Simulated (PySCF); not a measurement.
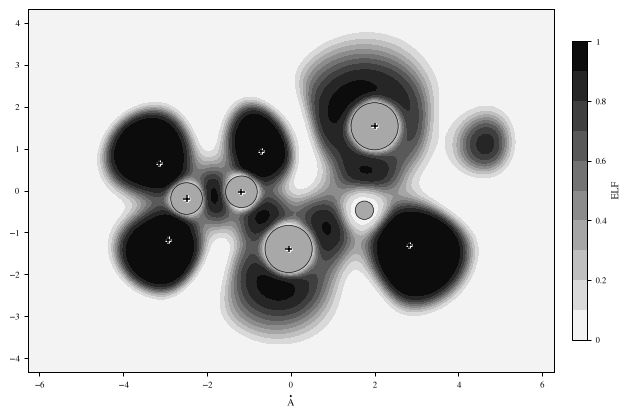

The electron localisation function on a plane through atoms (crosses mark nuclei in the plane; grey discs cover the cores).

All numbers below come from PySCF 2.14.0, PBE0/pcSseg-1, SCF density, gas phase, non-relativistic.

Candidates:
A. C₃H₉BF₃N (SMILES CN(C)(C)->B(F)(F)F)
B. C₃H₉BS₂Si (SMILES BCS[SiH2]SC=C)

Which candidate gave the map?

Answer. Candidate B: C₃H₉BS₂Si on the plane of atoms C6, C7 and H16, which holds S, C and H. C–C (1.32 Å): the ELF peaks at about 0.90 between the atoms (a short, multiple covalent bond). C–S (1.77 Å): the ELF peaks at about 0.90 between the atoms (a covalent bond).

Of two timed runs behind this (PBE0/pcSseg-1 NMR shielding), the shorter took 35 s of wall time and the longer 46 s, on one thread of Arm Neoverse V1 or Arm Neoverse V2. Shared hosts.
